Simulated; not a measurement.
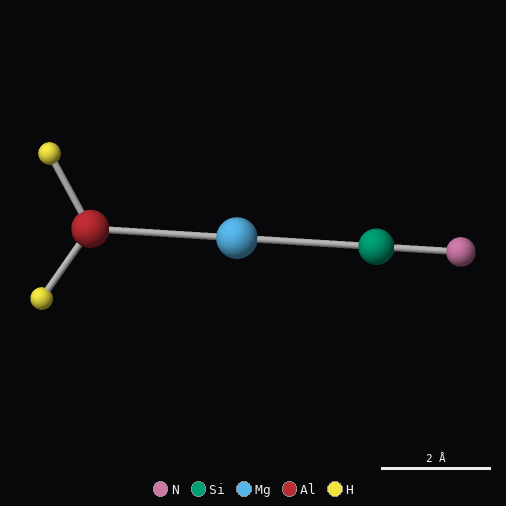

The picture shows a molecular structure as a ball-and-stick model.

The computed structure is the end point of a PBE0-D4/def2-TZVP optimisation. No frequency run is at hand to confirm it as a minimum.

Identify the structure.

The molecule is AlH2MgNSi. All atoms lie on one plane. Coordination: 1 Si linear; 1 Mg linear; 1 Al trigonal planar.

More results for the same structure follow; atom numbers are the same in all pictures, views and colours differ.

**Dipole moment**

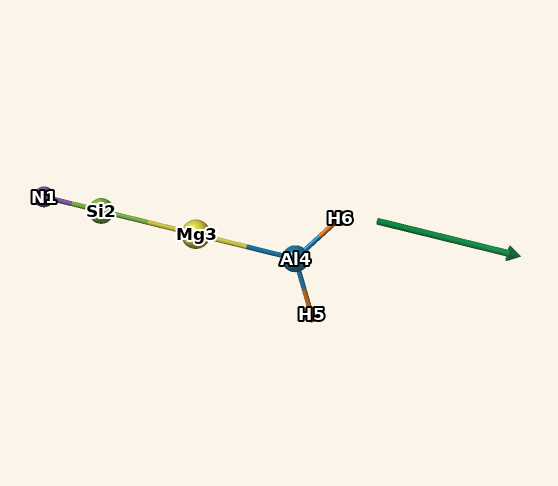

The arrow beside the molecule shows the direction of the dipole moment, from the negative to the positive end (its length means nothing). No frequency run is at hand to confirm it as a minimum. Properties computed with RKS PBE0-D4/def2-TZVP.

Estimate the dipole moment.

Answer. 7.27 D; it points from the side of N1 to the side of H5, H6 (the outermost atoms at the two ends).

**Electronic properties**

No frequency run is at hand to confirm it as a minimum. Method: RKS PBE0-D4/def2-TZVPP.

What does the calculation give?

- HOMO energy (Kohn–Sham orbital): −6.82 eV
- LUMO energy (Kohn–Sham orbital): −3.16 eV
- HOMO–LUMO gap: 3.65 eV

**Charges**

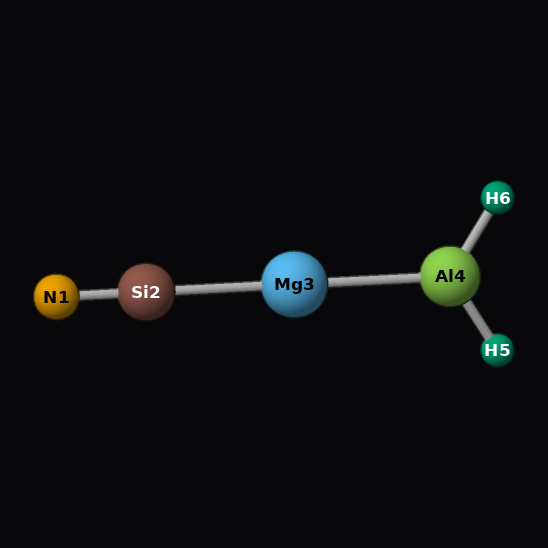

The questions are on Mulliken charges. No frequency run is at hand to confirm it as a minimum. Method: RKS PBE0-D4/def2-TZVP.

Which atom carries the highest charge (most positive or least negative)?

Answer. Mg3 (0.42 e).

And the lowest?

Answer. N1 (−0.44 e).

List the Mulliken charges.

```json
{"atom": "N1", "value (e)": "−0.44"}
{"atom": "Si2", "value (e)": "−0.02"}
{"atom": "Mg3", "value (e)": "0.42"}
{"atom": "Al4", "value (e)": "0.23"}
{"atom": "H5", "value (e)": "−0.09"}
{"atom": "H6", "value (e)": "−0.09"}
```

Mulliken values depend strongly on the basis set and can even reverse the polarity of a bond.

Wall time of the runs with 6 atoms in the input: PBE0-D4/def2-TZVPP, 4.1 s; PBE0-D4/def2-TZVP, 47 s. They ran on 2 threads of AMD EPYC 7R43. Launch command: `dft run in.yaml --threads 2 --pin off --events-out ev --progress --plain --max-ram 4352MiB`. The times give a sense of scale, and aren't a controlled comparison. The hosts were shared, so the times are rough. The program was a development build.
